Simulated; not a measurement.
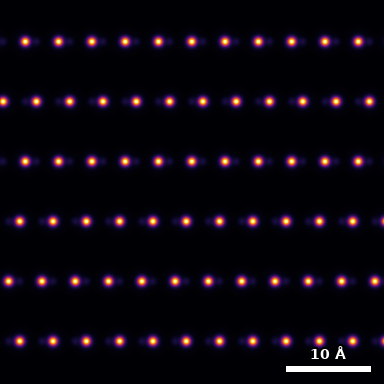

HAADF-like image of CmP (P6_3/mmc, No. 194) along [100]. The image is simulated as a sum over atoms of Z^1.6, blurred by a 0.75 Å probe (no channelling). The probe carries 15 % of its weight in a tail 2.5 times as wide. The display is stretched by a gamma of 0.8; percentages refer to the linear signal.

One planar defect was built into the perfect crystal by geometry alone, without relaxation. Host structure: the geometry relaxed at fixed volume with DFT PBEsol, scalar-relativistic, plane waves, PAW; the starting structure was generated, so it need not be a known form of this composition.

Q: Find the planar defect and say what kind it is.

A planar fault (a stacking fault or antiphase boundary) runs horizontally about 23 Å below the top edge. The part above it is shifted along the boundary by 1/2 of the 3.99 Å repeat of the rows (2.0 Å to the right, the same as to the left); both parts keep the same orientation.

Cost: the PBEsol fixed-volume relaxation behind this (4 atoms in its input) took 22 s of wall time on 4 threads (processor not recorded). The command was `dft run input.yaml --threads 4 --pin off --max-ram 4096MiB --backend cpu --events-out ev --progress --plain --runs-dir out`. The program was a development build.
